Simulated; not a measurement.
# P3Ir: a trial structure relaxed, part 2 of 3

Aim: relax P3Ir from this start, ScCl3 type (R-3, No. 148), and see where it ends.

DFT PBE, scalar-relativistic, plane waves, PAW. The steps go on from the part before.

## Step 3: Coarse relaxation

Input file input.yaml:

```yaml
crystal:
  lattice:
    - [2.7577505544, 1.5921880249, 5.1203898266]
    - [-2.7577505544, 1.5921880249, 5.1203898266]
    - [0.0, -3.1843760499, 5.1203898266]
  atoms:
    - { symbol: P, position: [0.082, 0.4153, 0.7487] }
    - { symbol: P, position: [0.7487, 0.082, 0.4153] }
    - { symbol: P, position: [0.4153, 0.7487, 0.082] }
    - { symbol: P, position: [0.918, 0.5847, 0.2513] }
    - { symbol: P, position: [0.2513, 0.918, 0.5847] }
    - { symbol: P, position: [0.5847, 0.2513, 0.918] }
    - { symbol: Ir, position: [0.3333, 0.3333, 0.3333] }
    - { symbol: Ir, position: [0.6667, 0.6667, 0.6667] }
basis:
  ecutwfc: 420
kpoints:
  mp_grid: { grid: [6, 6, 6] }
hamiltonian:
  xc: pbe
scf:
  occupations: { method: gaussian, width: 0.1 }
  lower_state_search: "off"
output:
  forces: true
  stress: true
  eigenvalues: true
relax:
  adjacent_minimum: "off"
  f_tol: 0.04
  max_steps: 70
  cell: { stress_tol: 0.4 }
```

Command:

```sh
$ dft run input.yaml --threads 1 --pin off --max-ram 2560MiB --backend cpu --events-out ev --progress --plain --runs-dir out
```

Standard output:

```text
Warning: RAYON_NUM_THREADS=1 ignored (pool sized by the plan → 1); use --threads N
[... 9 set-up lines as earlier in the session ...]
Crystal: 8 atoms, lattice volume = 134.897 Å³
Basis set: ecut = 420 eV, 2633 PW (Γ), exchange–correlation on 90×90×90 points (8 copies of the dense FFT grid, shifted against one another)
Bands: 40, of which v1, the nominal top of the filled ones, is band 32 counted from 1 (31 counted from 0)
[... 2 set-up lines as earlier in the session ...]
k-points: 40 of 216
[... 8 set-up lines as earlier in the session ...]
SCF iter   1: F=—  HF=-28400.163946 eV  |F-HF|=—  |Δ(HF+E_count)|=         —  Δρ=7.70e-3  dr2=1.01e-1  ethr=1.77e-3  ⟨swp⟩=9.2  Hψ=7851  notcnv=0
preconditioner: auto → Kerker (q_TF=auto, 2.409 Å⁻¹)  [metal: Δε(μ)=0.020 eV  Ē_g=7.665 eV  σ=0.100 eV  W_gap=0.11  n_scr=26 (ndim 8)  ℏωp=22.2 eV  f_vac=0.000  D(μ)=4.19/eV (n_scr^D=26)]
SCF iter   2: F=—  HF=-28400.148667 eV  |F-HF|=—  |Δ(HF+E_count)|=   1.53e-2  Δρ=4.03e-3  dr2=2.48e-2  ethr=1.57e-4  ⟨swp⟩=1.0  Hψ=1921  notcnv=0  defer=1
SCF iter   3: F=—  HF=-28400.144195 eV  |F-HF|=—  |Δ(HF+E_count)|=   4.47e-3  Δρ=5.26e-4  dr2=5.01e-4  ethr=3.88e-5  ⟨swp⟩=2.1  Hψ=2354  notcnv=0  defer=1
SCF iter   4: F=—  HF=-28400.144237 eV  |F-HF|=—  |Δ(HF+E_count)|=   4.15e-5  Δρ=1.60e-4  dr2=9.32e-5  ethr=7.82e-7  ⟨swp⟩=2.1  Hψ=2521  notcnv=0  defer=1
SCF iter   5: F=—  HF=-28400.144381 eV  |F-HF|=—  |Δ(HF+E_count)|=   1.44e-4  Δρ=4.94e-5  dr2=7.70e-6  ethr=1.46e-7  ⟨swp⟩=2.1  Hψ=2021  notcnv=0  defer=1
SCF iter   6: F=—  HF=-28400.144380 eV  |F-HF|=—  |Δ(HF+E_count)|=   1.23e-6  Δρ=1.09e-5  dr2=2.41e-7  ethr=1.20e-8  ⟨swp⟩=2.0  Hψ=2410  notcnv=0  defer=1
SCF iter   7: F=-28400.144380 eV  HF=-28400.144380 eV  |F-HF|=8.04e-10  |Δ(HF+E_count)|=   4.94e-9  Δρ=3.03e-6  dr2=1.74e-8  ethr=1.56e-10  ⟨swp⟩=10.6  Hψ=7135  notcnv=0
SCF 1 converged in 7 iterations: F = -28400.144380 eV  dr2 = 1.74e-8
relax step   1: F+E_penalty+E_count = -28400.14437977 eV  Δ(F+E_penalty+E_count) = +0.000e0 eV  max|allowed force component| = 3.261e0 eV/Å  Δτ_max = 0.0000 Å  P = +23.728 GPa  Ω = 134.897 Å³  (7 SCF iters, dr2 threshold 1.00e-7 eV, accepted)
Crystal: 8 atoms, lattice volume = 135.068 Å³
Basis set: ecut = 420 eV, 2663 PW (Γ), exchange–correlation on 90×90×90 points (8 copies of the dense FFT grid, shifted against one another)
Initial density: handed on by an earlier stage of this run
Initial wavefunctions: those handed on with the density
iter 1 solved again at ethr=2.47e-4 eV; its pass at ethr=3.10e-3 eV (dr2=1.58e-1 eV) is discarded
SCF iter   1: F=—  HF=-28403.237813 eV  |F-HF|=—  |Δ(HF+E_count)|=         —  Δρ=1.33e-2  dr2=1.59e-1  ethr=2.47e-4  ⟨swp⟩=1.3  Hψ=9880  notcnv=0
preconditioner: auto → Kerker (q_TF=auto, 2.409 Å⁻¹)  [metal: Δε(μ)=0.024 eV  Ē_g=7.197 eV  σ=0.100 eV  W_gap=0.13  n_scr=26 (ndim 8)  ℏωp=22.1 eV  f_vac=0.000  D(μ)=4.04/eV (n_scr^D=26)]
SCF iter   2: F=—  HF=-28403.219540 eV  |F-HF|=—  |Δ(HF+E_count)|=   1.83e-2  Δρ=7.90e-3  dr2=6.27e-2  ethr=2.47e-4  ⟨swp⟩=1.1  Hψ=1602  notcnv=0
SCF iter   3: F=—  HF=-28403.208889 eV  |F-HF|=—  |Δ(HF+E_count)|=   1.07e-2  Δρ=8.51e-4  dr2=1.22e-3  ethr=9.80e-5  ⟨swp⟩=2.4  Hψ=2590  notcnv=0
SCF iter   4: F=—  HF=-28403.208877 eV  |F-HF|=—  |Δ(HF+E_count)|=   1.12e-5  Δρ=1.85e-4  dr2=6.78e-5  ethr=1.91e-6  ⟨swp⟩=2.6  Hψ=2476  notcnv=0
SCF iter   5: F=—  HF=-28403.209041 eV  |F-HF|=—  |Δ(HF+E_count)|=   1.63e-4  Δρ=5.79e-5  dr2=6.68e-6  ethr=1.06e-7  ⟨swp⟩=2.6  Hψ=2491  notcnv=0
SCF iter   6: F=-28403.209042 eV  HF=-28403.209042 eV  |F-HF|=7.59e-8  |Δ(HF+E_count)|=   1.44e-6  Δρ=1.46e-5  dr2=5.77e-7  ethr=1.25e-9  ⟨swp⟩=8.1  Hψ=7310  notcnv=0
SCF 2 converged in 6 iterations: F = -28403.209042 eV  dr2 = 5.77e-7
relax step   2: F+E_penalty+E_count = -28403.20904224 eV  Δ(F+E_penalty+E_count) = -3.065e0 eV  max|allowed force component| = 1.065e0 eV/Å  Δτ_max = 0.1878 Å  P = -1.475 GPa  Ω = 135.068 Å³  energy of the carried Pulay correction = -4.585e-5 eV  (6 SCF iters, dr2 threshold 8.00e-7 eV, accepted)
Crystal: 8 atoms, lattice volume = 119.453 Å³
Basis set: ecut = 420 eV, 2343 PW (Γ), exchange–correlation on 90×90×90 points (8 copies of the dense FFT grid, shifted against one another)
iter 1 solved again at ethr=2.75e-4 eV; its pass at ethr=3.10e-3 eV (dr2=1.76e-1 eV) is discarded
SCF iter   1: F=—  HF=-28404.294459 eV  |F-HF|=—  |Δ(HF+E_count)|=         —  Δρ=1.30e-2  dr2=1.80e-1  ethr=2.75e-4  ⟨swp⟩=1.0  Hψ=9570  notcnv=0
preconditioner: auto → Kerker (q_TF=auto, 2.459 Å⁻¹)  [metal: Δε(μ)=0.068 eV  Ē_g=7.792 eV  σ=0.100 eV  W_gap=0.35  n_scr=26 (ndim 8)  ℏωp=23.5 eV  f_vac=0.000  D(μ)=2.05/eV (n_scr^D=14)]
SCF iter   2: F=—  HF=-28404.278994 eV  |F-HF|=—  |Δ(HF+E_count)|=   1.55e-2  Δρ=7.76e-3  dr2=6.74e-2  ethr=2.75e-4  ⟨swp⟩=1.0  Hψ=1600  notcnv=0
SCF iter   3: F=—  HF=-28404.270663 eV  |F-HF|=—  |Δ(HF+E_count)|=   8.33e-3  Δρ=8.29e-4  dr2=1.19e-3  ethr=1.05e-4  ⟨swp⟩=2.7  Hψ=2489  notcnv=0
SCF iter   4: F=—  HF=-28404.270618 eV  |F-HF|=—  |Δ(HF+E_count)|=   4.53e-5  Δρ=2.17e-4  dr2=9.34e-5  ethr=1.86e-6  ⟨swp⟩=2.6  Hψ=2473  notcnv=0
SCF iter   5: F=—  HF=-28404.270762 eV  |F-HF|=—  |Δ(HF+E_count)|=   1.44e-4  Δρ=6.20e-5  dr2=9.88e-6  ethr=1.46e-7  ⟨swp⟩=2.6  Hψ=2506  notcnv=0
SCF iter   6: F=-28404.270762 eV  HF=-28404.270763 eV  |F-HF|=4.34e-8  |Δ(HF+E_count)|=   8.02e-7  Δρ=1.25e-5  dr2=2.87e-7  ethr=1.25e-9  ⟨swp⟩=5.2  Hψ=7803  notcnv=0
SCF 3 converged in 6 iterations: F = -28404.270762 eV  dr2 = 2.87e-7
relax step   3: F+E_penalty+E_count = -28404.27076249 eV  Δ(F+E_penalty+E_count) = -1.062e0 eV  max|allowed force component| = 5.279e-1 eV/Å  Δτ_max = 0.1958 Å  P = +1.530 GPa  Ω = 119.453 Å³  energy of the carried Pulay correction = +4.402e-3 eV  (6 SCF iters, dr2 threshold 8.00e-7 eV, accepted)
[... from here on, the SCF cycles and remarks between the steps are left out ...]
relax step   4: F+E_penalty+E_count = -28404.35641124 eV  Δ(F+E_penalty+E_count) = -8.565e-2 eV  max|allowed force component| = 6.103e-1 eV/Å  Δτ_max = 0.1512 Å  P = +4.944 GPa  Ω = 114.803 Å³  energy of the carried Pulay correction = +5.835e-3 eV  (7 SCF iters, dr2 threshold 8.00e-7 eV, accepted)
relax step   5: F+E_penalty+E_count = -28404.70254821 eV  Δ(F+E_penalty+E_count) = -3.461e-1 eV  max|allowed force component| = 5.268e-1 eV/Å  Δτ_max = 0.1581 Å  P = +0.235 GPa  Ω = 122.489 Å³  energy of the carried Pulay correction = +3.495e-3 eV  (6 SCF iters, dr2 threshold 8.00e-7 eV, accepted)
relax step   6: F+E_penalty+E_count = -28404.85375499 eV  Δ(F+E_penalty+E_count) = -1.512e-1 eV  max|allowed force component| = 5.827e-1 eV/Å  Δτ_max = 0.1243 Å  P = +3.161 GPa  Ω = 125.144 Å³  energy of the carried Pulay correction = +2.719e-3 eV  (7 SCF iters, dr2 threshold 8.00e-7 eV, accepted)
relax step   7: F+E_penalty+E_count = -28404.99471753 eV  Δ(F+E_penalty+E_count) = -1.410e-1 eV  max|allowed force component| = 2.558e-1 eV/Å  Δτ_max = 0.0398 Å  P = +2.581 GPa  Ω = 126.248 Å³  energy of the carried Pulay correction = +2.401e-3 eV  (6 SCF iters, dr2 threshold 8.00e-7 eV, accepted)
relax step   8: F+E_penalty+E_count = -28405.00637505 eV  Δ(F+E_penalty+E_count) = -1.166e-2 eV  max|allowed force component| = 5.635e-1 eV/Å  Δτ_max = 0.0963 Å  P = -1.588 GPa  Ω = 133.857 Å³  energy of the carried Pulay correction = +2.806e-4 eV  (6 SCF iters, dr2 threshold 8.00e-7 eV, accepted)
relax step   9: F+E_penalty+E_count = -28405.07910426 eV  Δ(F+E_penalty+E_count) = -7.273e-2 eV  max|allowed force component| = 2.422e-1 eV/Å  Δτ_max = 0.0429 Å  P = -0.569 GPa  Ω = 132.233 Å³  energy of the carried Pulay correction = +7.231e-4 eV  (5 SCF iters, dr2 threshold 8.00e-7 eV, accepted)
relax step  10: F+E_penalty+E_count = -28405.11794228 eV  Δ(F+E_penalty+E_count) = -3.884e-2 eV  max|allowed force component| = 2.420e-1 eV/Å  Δτ_max = 0.0264 Å  P = +0.444 GPa  Ω = 132.985 Å³  energy of the carried Pulay correction = +5.175e-4 eV  (6 SCF iters, dr2 threshold 8.00e-7 eV, accepted)
relax step  11: F+E_penalty+E_count = -28405.32043516 eV  Δ(F+E_penalty+E_count) = -2.025e-1 eV  max|allowed force component| = 1.966e0 eV/Å  Δτ_max = 0.1927 Å  P = +5.452 GPa  Ω = 143.431 Å³  energy of the carried Pulay correction = -2.223e-3 eV  (8 SCF iters, dr2 threshold 8.00e-7 eV, accepted)
relax step  12: F+E_penalty+E_count = -28405.81378876 eV  Δ(F+E_penalty+E_count) = -4.934e-1 eV  max|allowed force component| = 1.152e0 eV/Å  Δτ_max = 0.1331 Å  P = +0.736 GPa  Ω = 152.274 Å³  energy of the carried Pulay correction = -4.387e-3 eV  (8 SCF iters, dr2 threshold 8.00e-7 eV, accepted)
relax step  13: F+E_penalty+E_count = -28406.08118192 eV  Δ(F+E_penalty+E_count) = -2.674e-1 eV  max|allowed force component| = 8.047e-1 eV/Å  Δτ_max = 0.1260 Å  P = -2.794 GPa  Ω = 159.008 Å³  energy of the carried Pulay correction = -5.948e-3 eV  (8 SCF iters, dr2 threshold 8.00e-7 eV, accepted)
relax step  14: F+E_penalty+E_count = -28406.08434006 eV  Δ(F+E_penalty+E_count) = -3.158e-3 eV  max|allowed force component| = 4.087e-1 eV/Å  Δτ_max = 0.2000 Å  P = +0.427 GPa  Ω = 153.347 Å³  energy of the carried Pulay correction = -4.641e-3 eV  (7 SCF iters, dr2 threshold 8.00e-7 eV, accepted)
relax step  15: F+E_penalty+E_count = -28405.73980261 eV  Δ(F+E_penalty+E_count) = +3.445e-1 eV  max|allowed force component| = 1.712e0 eV/Å  Δτ_max = 0.1550 Å  P = +1.620 GPa  Ω = 147.784 Å³  energy of the carried Pulay correction = -3.305e-3 eV  (8 SCF iters, dr2 threshold 8.00e-7 eV, rejected (line search))
relax step  16: F+E_penalty+E_count = -28406.15657137 eV  Δ(F+E_penalty+E_count) = -7.223e-2 eV  max|allowed force component| = 3.711e-1 eV/Å  Δτ_max = 0.0775 Å  P = +1.933 GPa  Ω = 152.681 Å³  energy of the carried Pulay correction = -4.483e-3 eV  (9 SCF iters, accepted)
relax step  17: F+E_penalty+E_count = -28406.20030331 eV  Δ(F+E_penalty+E_count) = -4.373e-2 eV  max|allowed force component| = 4.361e-2 eV/Å  Δτ_max = 0.0341 Å  P = -0.274 GPa  Ω = 154.283 Å³  energy of the carried Pulay correction = -4.860e-3 eV  (6 SCF iters, dr2 threshold 8.00e-7 eV, accepted)
relax step  18: F+E_penalty+E_count = -28406.20078160 eV  Δ(F+E_penalty+E_count) = -4.783e-4 eV  max|allowed force component| = 6.941e-3 eV/Å  Δτ_max = 0.0020 Å  P = +0.044 GPa  Ω = 154.029 Å³  energy of the carried Pulay correction = -4.801e-3 eV  (5 SCF iters, dr2 threshold 1.19e-7 eV, accepted)
relax step  19: F+E_penalty+E_count = -28406.36836976 eV  Δ(F+E_penalty+E_count) = -1.676e-1 eV  max|allowed force component| = 1.151e-2 eV/Å  Δτ_max = 0.0000 Å  P = +1.645 GPa  Ω = 154.029 Å³  stress off target by 2.37e0 GPa  SCF on the basis re-selected at this cell (its energy is not comparable with the rows above)  (7 SCF iters)
relax step  20: F+E_penalty+E_count = -28406.40082661 eV  Δ(F+E_penalty+E_count) = -3.246e-2 eV  max|allowed force component| = 9.480e-2 eV/Å  Δτ_max = 0.0205 Å  P = +0.620 GPa  Ω = 155.855 Å³  energy of the carried Pulay correction = -4.058e-4 eV  (6 SCF iters, dr2 threshold 8.00e-7 eV, accepted)
relax step  21: F+E_penalty+E_count = -28406.40312258 eV  Δ(F+E_penalty+E_count) = -2.296e-3 eV  max|allowed force component| = 1.870e-2 eV/Å  Δτ_max = 0.0118 Å  P = -0.087 GPa  Ω = 156.856 Å³  energy of the carried Pulay correction = -6.543e-4 eV  (6 SCF iters, dr2 threshold 8.00e-7 eV, accepted)
iter 1 solved again at ethr=7.45e-7 eV; its pass at ethr=3.10e-3 eV (dr2=4.77e-4 eV) is discarded
SCF iter   1: F=—  HF=-28406.403433 eV  |F-HF|=—  |Δ(HF+E_count)|=         —  Δρ=9.88e-5  dr2=9.46e-7  ethr=7.45e-7  ⟨swp⟩=3.2  Hψ=12257  notcnv=0
eigensolver tolerance schedule: the retry pair's looser diagonalisation over-reported the residual by 502.88 of it (diagonalisation noise at 0.14 of the residual, at the tolerance the schedule requests for it); recorded, not acted on — ethr = c·dr2/N_el stays at c = 1.0e-1
preconditioner: auto → Resta (q_TF=auto, 2.350 Å⁻¹)  ε∞=7.7  [insulator: Δε(μ)=0.590 eV  Ē_g=7.927 eV  σ=0.100 eV  W_gap=1.00  n_scr=32 (ndim 8)  ℏωp=20.5 eV  f_vac=0.105  D(μ)=0.00/eV (n_scr^D=0)  ε∞_Penn≈7.7]
SCF iter   2: F=—  HF=-28406.403696 eV  |F-HF|=—  |Δ(HF+E_count)|=   2.63e-4  Δρ=5.01e-5  dr2=2.74e-7  ethr=1.48e-9  ⟨swp⟩=3.0  Hψ=3517  notcnv=0
SCF iter   3: F=—  HF=-28406.403804 eV  |F-HF|=—  |Δ(HF+E_count)|=   1.08e-4  Δρ=3.60e-6  dr2=5.40e-8  ethr=4.27e-10  ⟨swp⟩=3.0  Hψ=3218  notcnv=0
SCF iter   4: F=—  HF=-28406.403804 eV  |F-HF|=—  |Δ(HF+E_count)|=   6.15e-8  Δρ=2.22e-6  dr2=1.73e-8  ethr=8.43e-11  ⟨swp⟩=2.2  Hψ=2140  notcnv=0
SCF iter   5: F=-28406.403804 eV  HF=-28406.403804 eV  |F-HF|=2.95e-8  |Δ(HF+E_count)|=   7.98e-8  Δρ=1.09e-6  dr2=1.25e-9  ethr=8.00e-12  ⟨swp⟩=5.5  Hψ=7542  notcnv=0
SCF 22 converged in 5 iterations: F = -28406.403804 eV  dr2 = 1.25e-9
relax step  22: F+E_penalty+E_count = -28406.40380439 eV  Δ(F+E_penalty+E_count) = -6.818e-4 eV  max|allowed force component| = 1.865e-2 eV/Å  Δτ_max = 0.0000 Å  P = -0.091 GPa  Ω = 156.856 Å³  stress off target by 1.21e-1 GPa  SCF on the basis re-selected at this cell (its energy is not comparable with the rows above)  (5 SCF iters)
basis re-selected at this cell: Δ(F+E_penalty+E_count) = -6.818e-4 eV, ΔP = -0.004 GPa vs the last step (what re-selecting the basis moved, of the pressure what is left beyond the Pulay correction that the steps carried, after the strain that the cell walked since its last selection, with what the two solves' SCF thresholds leave and, on support functions, any second-order correction that the steps lacked; it is no measure of the basis error at this ecutwfc). This SCF's stress stands 1.21e-1 GPa from its target on what of the cell is left free (relax.cell.stress_tol is 4.00e-1 GPa) and its largest allowed force component is 1.87e-2 eV/Å (relax.f_tol is 4.00e-2 eV/Å): within both
SCF converged after 5 iterations
Free energy (F): -28406.403804 eV
Harris-Foulkes:  -28406.403804 eV  (|F-HF|=2.95e-8)
Internal energy: -28406.403804 eV  (E = F + TS)
E sigma→0 (E₀):  -28406.403804 eV
Entropy (-TS):   -0.000001 eV (-0.000 meV/atom)
Fermi energy:    9.810267 eV
--- Per-component energies (eV) ---
  E_band       = -621.440725
  E_kinetic    = 1674.094913
  E_local      = -5875.177213  (includes V_loc(G=0)·N_el)
  E_nonlocal   = 343.873071
  E_hartree    = 2356.337642
  E_xc         = -907.308356
  E_vxc        = -968.090625  (∫ρ·V_xc dr)
  E_paw        = -21862.391638  (= ΣΔE_a)
  E_vpaw       = -508.819049  (= ΣTr[D̂ρ^β])
  E_aug_tail   = 0.000153  (compensation charges beyond the density's cutoff)
  E_ewald      = -4135.832376
  E_smearing   = -0.000001  (= −TS)
  E_closure    = -0.000000  (closes the sum)
  Σ components = -28406.403804   (vs F -28406.403804, Δ=0.00e0)
--- Forces (eV/Å), atoms counted from 1 ---
  atom   1  P     -0.00744369     0.00425101    -0.01673245
  atom   2  P      0.00004036    -0.00857193    -0.01673245
  atom   3  P      0.00740333     0.00432092    -0.01673245
  atom   4  P      0.00744369    -0.00425101     0.01673245
  atom   5  P     -0.00004036     0.00857193     0.01673245
  atom   6  P     -0.00740333    -0.00432092     0.01673245
  atom   7  Ir     0.00000000    -0.00000000     0.01865362
  atom   8  Ir     0.00000000     0.00000000    -0.01865362
  max |Σ_I F_I| component: 1.24e-17 eV/Å
--- Stress (GPa, compression-positive) ---
       -0.076117      -0.000000      -0.000000
        0.000000      -0.076117       0.000000
       -0.000000       0.000000      -0.120961
  P = ⅓ Tr σ = -0.0911 GPa (-0.911 kbar)
--- Band table (eV; the first three rows and the last of 40) ---
  k-point 0: bands = ["-82.9563", "-82.9563", "-39.8823", "-39.8815", "-39.8724", "-39.8724", "-39.8656", "-39.8656", "-5.3795", "-2.3871", "-2.3871", "-0.6828", "-0.6828", "1.8734", "2.0777", "3.2272", "3.2272", "3.2304", "4.7473", "4.7473", "4.9506", "5.7249", "5.7249", "6.2892", "6.2892", "6.7008", "7.2033", "7.3025", "7.5916", "7.5916", "7.6390", "7.6390", "11.2718", "11.3514", "11.3514", "11.5890", "11.5890", "11.8076", "13.6870", "13.6870"]
  k-point 1: bands = ["-82.9563", "-82.9563", "-39.8822", "-39.8816", "-39.8725", "-39.8721", "-39.8659", "-39.8655", "-5.2931", "-2.5622", "-2.4127", "-0.6594", "-0.6302", "1.3642", "2.5135", "3.1942", "3.2748", "3.5544", "4.3628", "4.8281", "5.2227", "5.6636", "5.8367", "6.1856", "6.2974", "6.4578", "6.8844", "7.0896", "7.4853", "7.7492", "7.9695", "8.1374", "10.7998", "11.0010", "11.3982", "11.7027", "12.0516", "12.2766", "12.9592", "13.7000"]
  k-point 2: bands = ["-82.9563", "-82.9563", "-39.8821", "-39.8817", "-39.8727", "-39.8711", "-39.8669", "-39.8654", "-5.0852", "-2.9478", "-2.4612", "-0.6042", "-0.4508", "0.7826", "2.9381", "3.3569", "3.3984", "3.9000", "4.1402", "4.8742", "5.0974", "5.5911", "5.6928", "6.0438", "6.2593", "6.4920", "6.7656", "6.9813", "7.3417", "8.0834", "8.3744", "8.6196", "10.4084", "10.7677", "11.3326", "11.4396", "11.9621", "12.7129", "12.8909", "13.8529"]
  k-point 39: bands = ["-82.9563", "-82.9563", "-39.8827", "-39.8811", "-39.8725", "-39.8725", "-39.8655", "-39.8655", "-4.4552", "-2.7799", "-2.7799", "-1.8985", "0.2530", "0.2530", "2.0959", "3.4093", "3.4093", "3.6748", "3.6748", "4.9620", "4.9620", "5.5475", "5.9154", "6.2575", "6.2575", "6.9743", "7.3861", "8.1137", "8.1137", "9.0530", "9.0530", "9.1219", "11.3720", "11.3720", "11.5338", "11.8310", "11.8310", "12.1152", "13.2048", "13.2268"]
--- Relaxed structure (20 steps of the walk, 19 accepted, 2 SCFs on fresh bases) ---
  F+E_penalty+E_count = -28406.40380439 eV   max|allowed force component| = 1.865e-2 eV/Å   (the final SCF, on the basis selected at the relaxed cell)
  cell:  # Å, volume = 156.8556 Å³
    - [3.2963719113020926, 1.9031612103258202, 4.16713064161001]
    - [-3.2963719113020926, 1.9031612103258202, 4.16713064161001]
    - [-6.097495661886209e-18, -3.8063224206923327, 4.1671306415914255]
  atoms:
    - { symbol: P, position: [0.13743656892254708, 0.5377151912339185, 0.6531119794411068] }
    - { symbol: P, position: [0.6531119794411064, 0.13743656892254708, 0.5377151912339184] }
    - { symbol: P, position: [0.5377151912339186, 0.6531119794411068, 0.13743656892254735] }
    - { symbol: P, position: [0.8625634310774527, 0.4622848087660812, 0.34688802055889334] }
    - { symbol: P, position: [0.34688802055889334, 0.8625634310774528, 0.4622848087660813] }
    - { symbol: P, position: [0.46228480876608147, 0.34688802055889356, 0.862563431077453] }
    - { symbol: Ir, position: [0.31828952876521416, 0.31828952876521416, 0.3182895287652142] }
    - { symbol: Ir, position: [0.6817104712347858, 0.6817104712347858, 0.6817104712347858] }
```

Wall time 5.4 min (1 thread of Arm Neoverse V1, shared host); peak memory 0.52 GiB.

Relaxation path:

```csv
step,energy from step 1 (eV/cell),largest force component (eV/Å),pressure (GPa),volume (Å³)
1,0.0000,3.2610,23.73,134.90
2,-3.0647,1.0647,-1.47,135.07
3,-4.1264,0.5279,1.53,119.45
4,-4.2120,0.6103,4.94,114.80
5,-4.5582,0.5268,0.24,122.49
6,-4.7094,0.5827,3.16,125.14
7,-4.8503,0.2558,2.58,126.25
8,-4.8620,0.5635,-1.59,133.86
9,-4.9347,0.2422,-0.57,132.23
10,-4.9736,0.2420,0.44,132.98
11,-5.1761,1.9661,5.45,143.43
12,-5.6694,1.1523,0.74,152.27
13,-5.9368,0.8047,-2.79,159.01
14,-5.9400,0.4087,0.43,153.35
15,-5.5954,1.7121,1.62,147.78
16,-6.0122,0.3711,1.93,152.68
17,-6.0559,0.0436,-0.27,154.28
18,-6.0564,0.0069,0.04,154.03
19,-6.2240,0.0115,1.64,154.03
20,-6.2564,0.0948,0.62,155.86
21,-6.2587,0.0187,-0.09,156.86
22,-6.2594,0.0187,-0.09,156.86
```

Step 1 is the start. Steps 19, 22 each repeat the geometry before them on a plane-wave basis chosen anew, so the energy can jump there without any move. Step 15 was tried and not accepted.

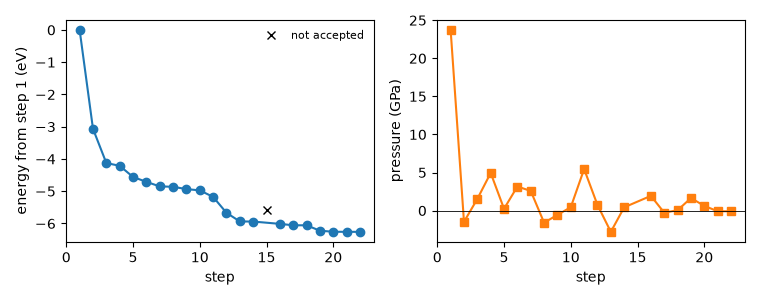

Energy and pressure along the relaxation.

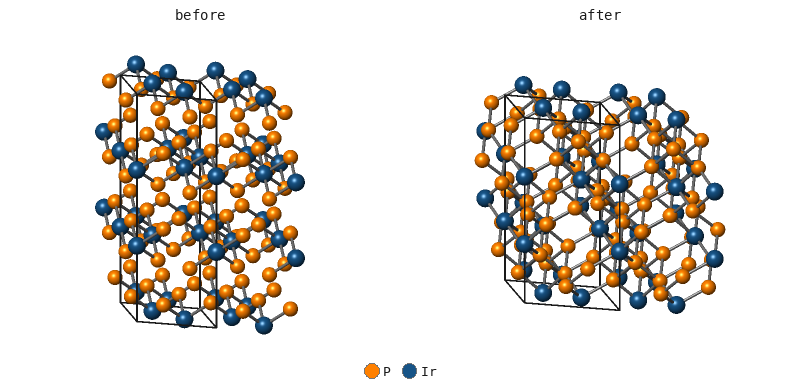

Before and after, at one scale.

Lengths and angles in the start's conventional setting:

|  | before | after | change |
| --- | --- | --- | --- |
| a (Å) | 5.516 | 6.593 | +19.5 % |
| b (Å) | 5.516 | 6.593 | +19.5 % |
| c (Å) | 15.361 | 12.501 | -18.6 % |
| volume (Å³/atom) | 16.86 | 19.61 | +16.3 % |
| shortest distance (Å) | 2.228 | 2.287 | +2.6 % |
| space group (0.01 Å) | R-3 | R-3 | same |

Forces and stress were held to the start's 6 operations: a distortion of lower symmetry was not tested.

(Part 2 of 3 ends here.)
